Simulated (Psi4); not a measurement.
**MP2/def2-SVP run of C3H5Cl (allyl chloride)**

What is the energy change on altering one bond length of C3H5Cl (allyl chloride) at MP2/def2-SVP? 

Program for the calculation: Psi4 1.11.

1 further run of the same task is left out (set aside as unsound or not needed).

### 1 The structure to begin with

C3H5Cl has 9 atoms, charge 0, and is taken as a singlet. As SMILES, `C=CCCl`. Geometry: relaxed at PBE0-D4/def2-TZVP. This is one conformer, not always the lowest.

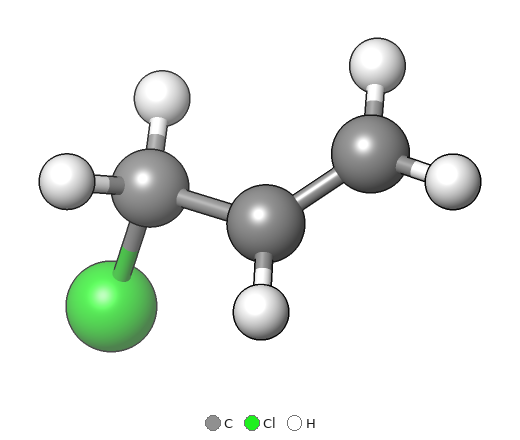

The structure, seen from a chosen angle (carbon grey, chlorine green, hydrogen white).

### 2 A single-point energy at MP2/def2-SVP

Input file job.inp:

```
memory 2200 MB

molecule mol {
  C     -0.295350     1.315190    -0.447700
  C      0.370210     0.171280    -0.388240
  C      0.080190    -0.891510     0.604460
  Cl    -0.392790    -2.419870    -0.209260
  H     -0.044240     2.079040    -1.173800
  H     -1.115830     1.528620     0.230150
  H      1.180420    -0.031190    -1.083310
  H     -0.740340    -0.613990     1.264520
  H      0.957740    -1.137570     1.203200
  units angstrom
  symmetry c1
}

set {
  basis           def2-SVP
  reference       rhf
  puream          true
  e_convergence   1e-09
  d_convergence   1e-08
  scf_type        pk
  num_frozen_docc 8
  mp2_type        conv
}

E = energy('mp2')
```

Launch:

```
$ psi4 -n 1 job.inp job.out
```

job.out:

```text
[...]
  Running in c1 symmetry.
[...]
  Nuclear repulsion =  144.034804861349699
[...]
  Multiplicity = 1
[...]
  Nalpha       = 20
  Nbeta        = 20
[...]
    Number of basis functions: 85
[...]
   @RHF iter   1:  -575.68766599597541   -5.06588e-01   3.68822e-03 ADIIS/DIIS
[...]
   @RHF iter  12:  -575.75786603355118   -2.16005e-12   3.00485e-09 DIIS
[...]
    Orbital Energies [Eh]
    ---------------------
    Doubly Occupied:
       1A   -104.771927     2A    -11.298031     3A    -11.251058
       4A    -11.245432     5A    -10.535548     6A     -8.010556
       7A     -8.007114     8A     -8.007036     9A     -1.137025
      10A     -1.045806    11A     -0.904472    12A     -0.773229
      13A     -0.668924    14A     -0.624932    15A     -0.592576
      16A     -0.541331    17A     -0.523394    18A     -0.433419
      19A     -0.427483    20A     -0.380933
[...]
  @RHF Final Energy:  -575.75786603355118
   => Energetics <=
    Nuclear Repulsion Energy =            144.0348048613496985
    One-Electron Energy =               -1077.2248889912414143
    Two-Electron Energy =                 357.4322180963405344
    Total Energy =                       -575.7578660335511813
[...]
 Multipole Moments:
 ------------------------------------------------------------------------------------
     Multipole            Electronic (a.u.)      Nuclear  (a.u.)        Total (a.u.)
 ------------------------------------------------------------------------------------
 L = 1.  Multiply by 2.5417464519 to convert [e a0] to [Debye]
 Dipole X            :         -0.9435009            1.1598562            0.2163553
 Dipole Y            :         -6.9453365            7.6797477            0.7344112
 Dipole Z            :         -0.7401756            1.0837024            0.3435268
 Magnitude           :                                                    0.8391544
[...]
	SCS-MP2 Total Energy (a.u.)        :  -576.29553872323993
	SOS-MP2 Total Energy (a.u.)        :  -576.25226688780242
	SCSN-MP2 Total Energy (a.u.)       :  -575.98634132466077
[...]
	SOS-PI-MP2 Total Energy (a.u.)     :  -576.33466703017768
[...]
	MP2 Total Energy (a.u.)            :  -576.29968225173957
[...]
```

Wall time 6.9 s (1 thread of Intel Xeon Platinum 8259CL at 2.50GHz (Skylake/Cascade Lake), shared host); peak memory 0.4 GiB.

### 3 The distorted shape at the same level

Input file c3h5cl.xyz:

```xyz
9
C3H5Cl
C      0.083046     2.537917     0.203297
C      0.748606     1.394007     0.262757
C      0.458586     0.331217     1.255457
Cl    -0.392790    -2.419870    -0.209260
H      0.334156     3.301767    -0.522803
H     -0.737434     2.751347     0.881147
H      1.558816     1.191537    -0.432313
H     -0.361944     0.608737     1.915517
H      1.336136     0.085157     1.854197
```

Input file run.py:

```python
import psi4

psi4.set_memory('2200 MB')
psi4.set_num_threads(1)
psi4.core.set_output_file('psi4.out', False)

with open('c3h5cl.xyz') as f:
    atoms = ''.join(f.readlines()[2:])
geom = psi4.geometry('0 1\n' + atoms + 'symmetry c1\nno_reorient\nno_com')

options = {'basis': 'def2-SVP', 'puream': True, 'e_convergence': 1e-09, 'd_convergence': 1e-08, 'scf_type': 'pk', 'num_frozen_docc': 8, 'mp2_type': 'conv'}
psi4.set_options(options)

e, wfn = psi4.energy("mp2", return_wfn=True)
print(f'total energy {e:.8f} hartree = {e * 27.211386:.5f} eV')
```

Launch:

```
$ python run.py
```

psi4.out:

```text
[...]
  Running in c1 symmetry.
[...]
  Nuclear repulsion =  116.048929726380422
[...]
  Multiplicity = 1
[...]
  Nalpha       = 20
  Nbeta        = 20
[...]
    Number of basis functions: 85
[...]
   @RHF iter   1:  -575.50306631578417   -1.01007e+00   4.24447e-03 DIIS/ADIIS
[...]
   @RHF iter  14:  -575.60888234562003   -1.26192e-11   7.74222e-09 DIIS
[...]
    Orbital Energies [Eh]
    ---------------------
    Doubly Occupied:
       1A   -104.669521     2A    -11.400611     3A    -11.322801
       4A    -11.308412     5A    -10.426888     6A     -7.901345
       7A     -7.899272     8A     -7.899265     9A     -1.140382
      10A     -0.989080    11A     -0.918990    12A     -0.826796
      13A     -0.724624    14A     -0.679351    15A     -0.634361
      16A     -0.576638    17A     -0.466477    18A     -0.341420
      19A     -0.341292    20A     -0.311639
[...]
  @RHF Final Energy:  -575.60888234562003
   => Energetics <=
    Nuclear Repulsion Energy =            116.0489297263804218
    One-Electron Energy =               -1021.7572929245047817
    Two-Electron Energy =                 330.0994808525043709
    Total Energy =                       -575.6088823456200316
[...]
 Multipole Moments:
 ------------------------------------------------------------------------------------
     Multipole            Electronic (a.u.)      Nuclear  (a.u.)        Total (a.u.)
 ------------------------------------------------------------------------------------
 L = 1.  Multiply by 2.5417464519 to convert [e a0] to [Debye]
 Dipole X            :         -5.2197431            6.0352712            0.8155281
 Dipole Y            :         18.0167812          -14.4004671            3.6163141
 Dipole Z            :        -18.5620541           19.7805022            1.2184481
 Magnitude           :                                                    3.9022339
[...]
	SCS-MP2 Total Energy (a.u.)        :  -576.15316369686343
	SOS-MP2 Total Energy (a.u.)        :  -576.11140183285079
	SCSN-MP2 Total Energy (a.u.)       :  -575.82938498760655
[...]
	SOS-PI-MP2 Total Energy (a.u.)     :  -576.19515508072266
[...]
	MP2 Total Energy (a.u.)            :  -576.15293417701685
[...]
```

Standard output:

```text
total energy -576.15293418 hartree = -15677.91989 eV
```

Run time: 9 s. Hardware: 1 thread of Intel Xeon Platinum 8259CL at 2.50GHz (Skylake/Cascade Lake), shared host; peak memory 0.4 GiB.

### 4 Outcome

At MP2/def2-SVP, 8 core orbitals frozen:

```
                                                          quantity          value
                                         first shape: total energy  -576.29968 Eh
                  first shape: HOMO energy (Hartree–Fock orbitals)      -10.37 eV
                  first shape: LUMO energy (Hartree–Fock orbitals)        3.97 eV
                first shape: HOMO–LUMO gap (Hartree–Fock orbitals)       14.33 eV
          first shape: correlation energy (8 core orbitals frozen)     -541.8 mEh
                                     distorted shape: total energy  -576.15293 Eh
              distorted shape: HOMO energy (Hartree–Fock orbitals)       -8.48 eV
              distorted shape: LUMO energy (Hartree–Fock orbitals)       -1.58 eV
            distorted shape: HOMO–LUMO gap (Hartree–Fock orbitals)        6.90 eV
      distorted shape: correlation energy (8 core orbitals frozen)     -544.1 mEh
energy change with the C3–Cl4 bond stretched from 1.795 to 3.231 Å       3.993 eV
```

What this shows: One bond (distorted shape) is far stretched, which a spin-restricted single reference describes badly; perturbation theory on it can break down and give far too much correlation. With the C3–Cl4 bond stretched from 1.795 to 3.231 Å the energy rises by 3.99 eV (385 kJ/mol). The first shape isn't relaxed at this level, so the change isn't measured from a minimum. A restricted reference can't describe the breaking bond well at this length.
